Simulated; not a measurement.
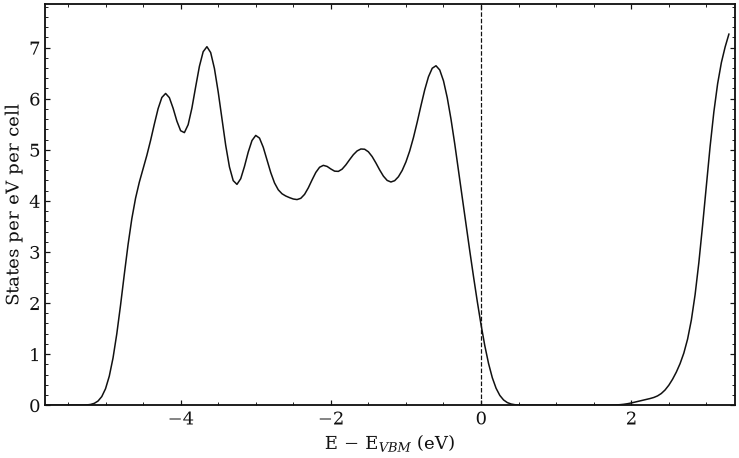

Density of states. Energies are counted from the top of the valence band. The curve is built from the levels of the k mesh with Gaussians 0.4 eV wide, which also blur the band edges.

The material is TiO₂, space group I4_1/amd, 6 atoms in the cell, anatase type; a = 5.49 Å, b = 5.49 Å, c = 5.49 Å, α = 139.72°, β = 139.72°, γ = 58.28°.

Level of theory: DFT, PBEsol, plane waves, PAW, no spin polarisation, 6×6×6 k mesh, 420 eV cutoff.

### Is there a gap at the Fermi level, and how wide?

There is a gap; over the k points computed it is 2.15 eV (indirect; the smallest direct gap is 2.44 eV).

### How wide is the upper valence band?

The upper group of valence states starts about 4.7 eV under the valence-band top, with a gap beneath it; it holds about 24 electrons a cell.

The PBEsol single point behind this (6 atoms in its input) took 0.95 s (wall time) on 4 threads of Arm Neoverse V2, with a peak memory of 0.38 GiB. The host was shared, and the program was a development build.
